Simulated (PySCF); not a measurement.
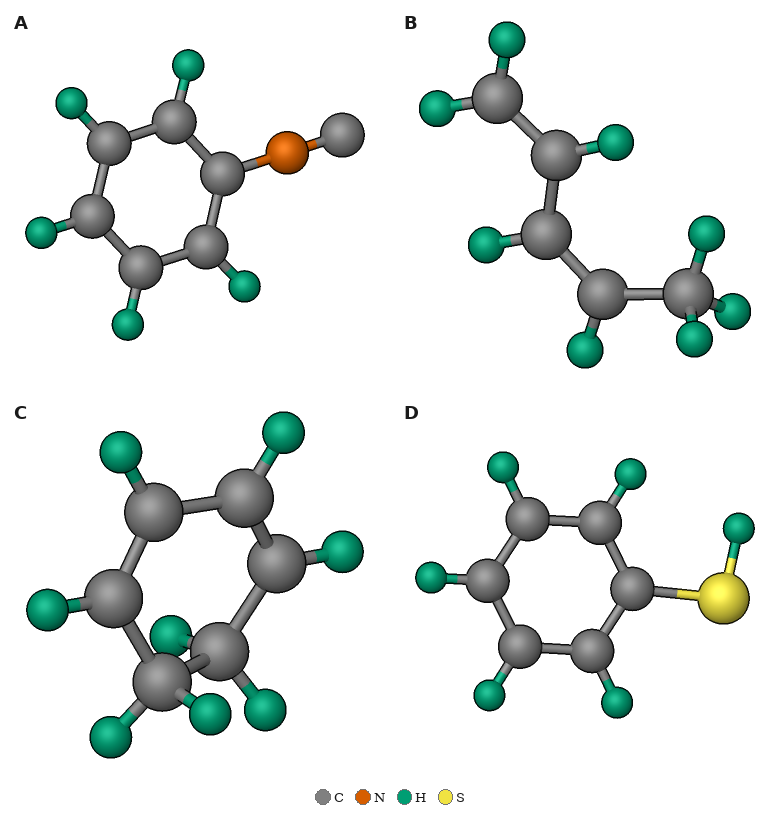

Source: calculation with PySCF.

```xyz
13
charge 0, multiplicity 1
C     2.1425   -0.8132   -0.9424
C     0.9791   -0.5866   -0.3320
C     0.2324    0.6465   -0.4664
C    -0.9338    0.9391    0.1189
C    -1.7240    0.0766    1.0404
H     2.5952   -0.0649   -1.5853
H     2.6765   -1.7473   -0.8199
H     0.5646   -1.3627    0.3047
H     0.6806    1.3977   -1.1126
H    -1.3627    1.9164   -0.0884
H    -1.7350    0.4990    2.0510
H    -1.3392   -0.9406    1.1073
H    -2.7670    0.0222    0.7156
```

**Which picture belongs to the input above?**

B. The file holds C5H8, `C=C/C=C\C`.

Time and hardware: 4 timed runs behind this (inputs of 13 to 14 atoms) needed 71 s to 2.6 min of wall time each, on 2 threads of various Intel Xeon processors. The hosts were shared with other jobs, which can slow a run.
